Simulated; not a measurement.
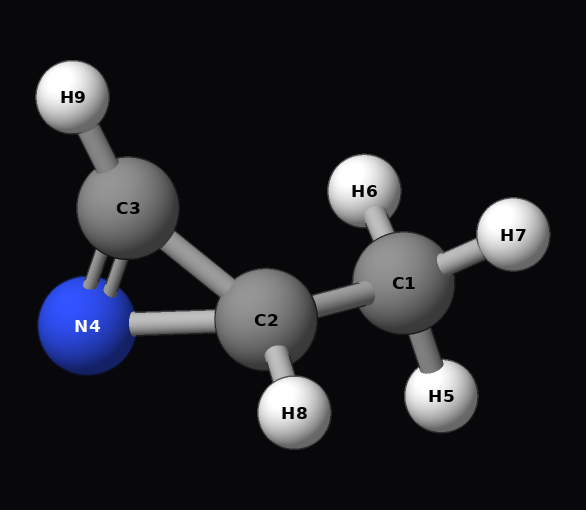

The questions are on Mulliken charges. The computed structure is the end point of a PBE0-D4/def2-TZVP optimisation. Level of theory: RKS B3LYP-D4/def2-TZVPP.

> Which atom carries the highest charge (most positive or least negative)?

H9 (0.17 e).

> And the lowest?

C1 (−0.21 e).

List the Mulliken charges.

```json
{"atom": "C1", "value (e)": "−0.21"}
{"atom": "C2", "value (e)": "−0.01"}
{"atom": "C3", "value (e)": "−0.07"}
{"atom": "N4", "value (e)": "−0.20"}
{"atom": "H5", "value (e)": "0.08"}
{"atom": "H6", "value (e)": "0.07"}
{"atom": "H7", "value (e)": "0.07"}
{"atom": "H8", "value (e)": "0.09"}
{"atom": "H9", "value (e)": "0.17"}
```

Mulliken values depend strongly on the basis set and can even reverse the polarity of a bond.

Time and hardware: the B3LYP-D4/def2-TZVPP single point behind this (9 atoms in its input) took 3.2 s of wall time on 2 threads of Arm Neoverse V1. The host was shared with other jobs. The program was a development build.
